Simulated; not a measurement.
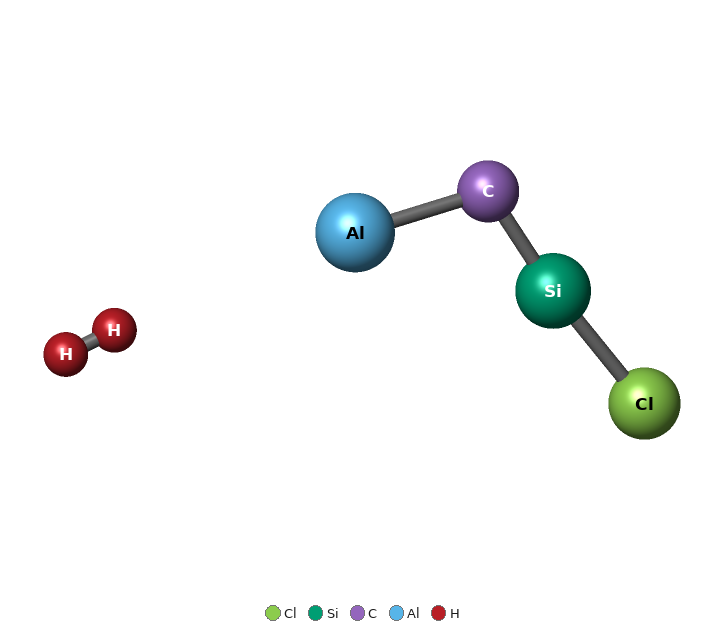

The computed structure is the end point of a PBE0-D4/def2-TZVP optimisation. No frequency run is at hand to confirm it as a minimum. Method: RKS PBE0-D4/def2-TZVPP.

**Give the HOMO–LUMO gap at this level.**

3.15 eV.

**Estimate the HOMO energy (Kohn–Sham orbital).**

−5.89 eV.

The PBE0-D4/def2-TZVPP run behind this (6 atoms in its input) needed 2.4 s of wall time on 2 threads of Intel Xeon Platinum 8375C. The host was shared, so the time is rough. The program was a development build.
